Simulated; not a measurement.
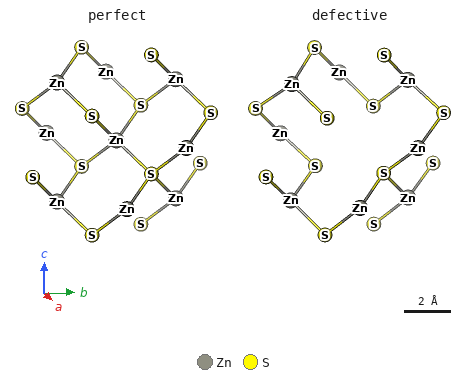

Left: perfect ZnS. Right: the same region with one point defect, after relaxing the atoms in a supercell of 64 sites. Style: ball-and-stick. Shown: the atoms within 4.6 Å of one point, in a slice 5.0 Å thick across the line of sight, slightly off an axis.

Method: DFT, PBEsol, PAW, plane waves. Set-up: plane-wave cutoff 420 eV; k-point mesh 1 × 1 × 1; mesh shifted by (0.25, 0.25, 0.25); collinear spin. Fermi-Dirac smearing of 0.01 eV. A uniform background neutralises the charged cell. The axes drawn are those of the host's conventional cell.

Question: What kind of defect was made?

Answer: A zinc atom is taken out (a vacancy).

The charge state of the cell is +1.

Question: What does the relaxation do around it?

Answer: Around the empty Zn site the host had 4 S at 2.32 Å; after relaxation the nearest atoms are 4 S at 2.12 to 2.27 Å. Of the host's atoms, a sulfur atom moves furthest from its site, by 0.21 Å. The cell's net moment is 1.00 μB.

Limits of the set-up: the cell is charged, on a uniform background, and energies carry no finite-size correction.

Run time: the PBEsol relaxation behind this (63 atoms in its input) took 8 s (wall time) on one NVIDIA H100 GPU, with 4 threads of AMD EPYC 7R13. The machine was shared with other jobs. The program was a development build.
